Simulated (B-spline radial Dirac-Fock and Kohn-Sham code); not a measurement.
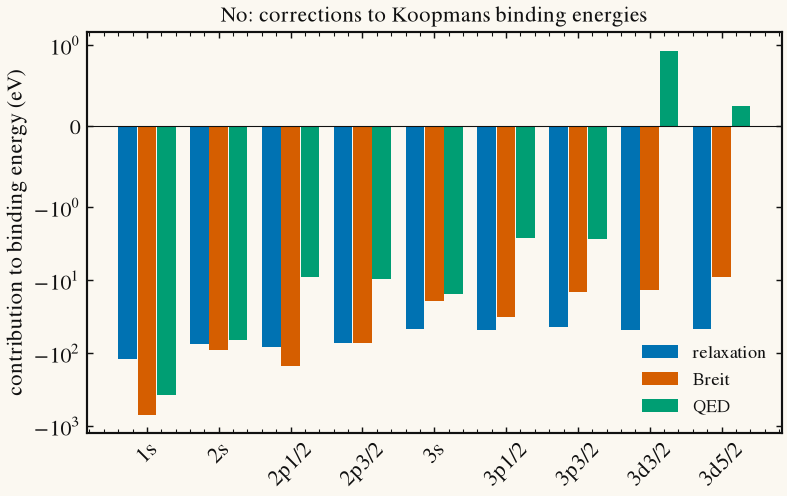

Fig. 1. Bars give the relaxation, Breit and QED contributions (eV) to the binding energies of the deepest subshells, counted from the Koopmans value, on an axis that is logarithmic beyond ±1 eV. System: neutral nobelium ([Rn] 5f14 6d2), which is not the ground configuration. The calculation used Dirac–Fock ΔSCF (average of configuration, Fermi nucleus, Breit and QED terms, no correlation) (a B-spline radial atomic code). Open shells are averaged over j.

Describe what the figure shows.

For 1s (bound by 149.20 keV) relaxation contributes −121 eV, the Breit interaction −693 eV and QED −372 eV, so Breit is the largest correction there. For 3d5/2 the three are −45.8 eV, −9.0 eV and 0.25 eV. Relaxation is largest in size for 1s.
